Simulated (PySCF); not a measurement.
## BiH₄O₄ (charge −1): single-point calculation

- system: BiH₄O₄, charge −1
- method: RKS PBE0, Bi def2-SVP with ECP60, O def2-SVP, H def2-SVP; non-relativistic Hamiltonian with a scalar-relativistic core potential; density fitting (PySCF 2.14.0)

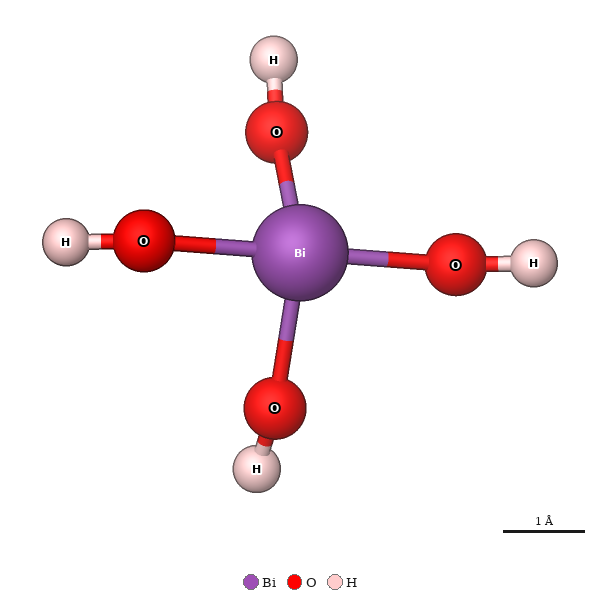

**Figure 1.** The input geometry (ball-and-stick view, seen at a tilt). Sticks mark near contacts. Bond lengths as drawn: Bi–O 2.02 Å and H–O 0.97 Å.

## Input
```python
mol = gto.M(atom='''
Bi     0.00000     0.00000     0.00000
O      0.00000     0.00000     2.02400
H      0.00000     0.35000     2.92400
O      0.00000     0.00000    -2.02400
H      0.00000    -0.35000    -2.92400
O      1.77620     0.97040     0.00000
H      2.73390     1.09470     0.00000
O     -1.73430     1.04340     0.00000
H     -2.32510     1.80720     0.00000''',
    basis={'Bi': 'def2-SVP', 'O': 'def2-SVP', 'H': 'def2-SVP'},
    ecp={'Bi': 'def2-SVP'},
    charge=-1, spin=0)
mf = dft.RKS(mol, xc='PBE0')
mf.grids.atom_grid = (50, 194)  # f atoms: at least (60, 302), unpruned
mf = mf.density_fit()  # Bi def2-universal-JKFIT, O def2-universal-JKFIT, H def2-universal-JKFIT
mf.conv_tol = 1e-08; mf.max_cycle = 55
mf.kernel(dm0)
```

The script is an equivalent of the set-up of the self-consistent field. The run itself was carried out by a driver, which started from the orbitals of the step before it where there was one and computed the further properties.

Run on 2 threads of Arm Neoverse V2, 24 GiB of memory available, shared host.

Launch command:
```bash
OMP_NUM_THREADS=2 python <driver script>
```

## What the program printed
```
init E= -526.717661812404
  HOMO = -0.00723263863432369  LUMO = 0.169190096618738  gap/eV = 4.80071
cycle= 1 E= -517.208025731811  delta_E= 9.51  |g|= 0.76  |ddm|= 3.44
  HOMO = -0.0398958387957862  LUMO = 0.180687667529668  gap/eV = 6.00238
cycle= 2 E= -517.149026106848  delta_E= 0.059  |g|= 0.924  |ddm|= 1.37
  HOMO = -0.0144472642810491  LUMO = 0.197491260293244  gap/eV = 5.76714
cycle= 3 E= -517.314795632032  delta_E= -0.166  |g|= 0.114  |ddm|= 0.771
  HOMO = -0.0245812352798431  LUMO = 0.190472575086112  gap/eV = 5.85191
cycle= 4 E= -517.317044473737  delta_E= -0.00225  |g|= 0.0285  |ddm|= 0.119
  HOMO = -0.0239620641760148  LUMO = 0.193021647801075  gap/eV = 5.90443
cycle= 5 E= -517.317188594275  delta_E= -0.000144  |g|= 0.0148  |ddm|= 0.0445
  HOMO = -0.0230596697179273  LUMO = 0.193045679630995  gap/eV = 5.88053
cycle= 6 E= -517.317230194135  delta_E= -4.16e-05  |g|= 0.00296  |ddm|= 0.014
  HOMO = -0.0234089322660722  LUMO = 0.19283891573378  gap/eV = 5.88440
cycle= 7 E= -517.317231933006  delta_E= -1.74e-06  |g|= 0.000348  |ddm|= 0.00437
  HOMO = -0.0234145566046422  LUMO = 0.192867137446601  gap/eV = 5.88532
cycle= 8 E= -517.3172319499  delta_E= -1.69e-08  |g|= 0.000267  |ddm|= 0.000733
  HOMO = -0.0233998050221587  LUMO = 0.192868158922938  gap/eV = 5.88495
cycle= 9 E= -517.317231963711  delta_E= -1.38e-08  |g|= 4.88e-05  |ddm|= 0.000244
  HOMO = -0.0234014394308453  LUMO = 0.192866088058821  gap/eV = 5.88494
cycle= 10 E= -517.317231964211  delta_E= -5e-10  |g|= 7.97e-06  |ddm|= 6.16e-05
  HOMO = -0.0234014304194368  LUMO = 0.192866066176585  gap/eV = 5.88494
```

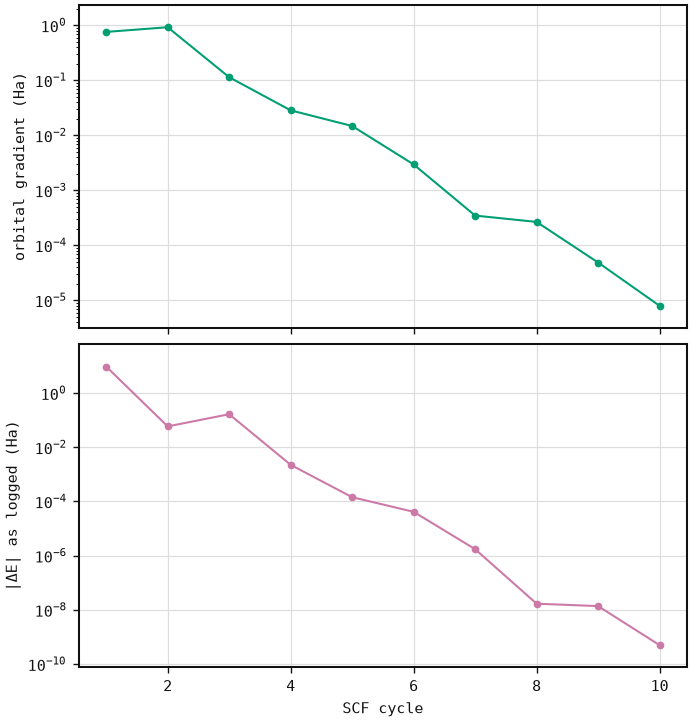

**Figure 2.** Convergence of the self-consistent field: orbital gradient and size of the energy change against the SCF cycle. The residual falls almost steadily, with no more than small rises.

```
Extra cycle  E= -517.317231964199  delta_E= 1.18e-11  |g|= 1.23e-05  |ddm|= 2.24e-05
converged SCF energy = -517.317231964199
```

## Summary

- outcome: converged
- total energy: −517.317232 hartree
- HOMO: −0.64 eV
- LUMO: 5.25 eV
- wall time: 2.1 s (CPU time 4.2 s)
- peak memory: 0.56 GiB
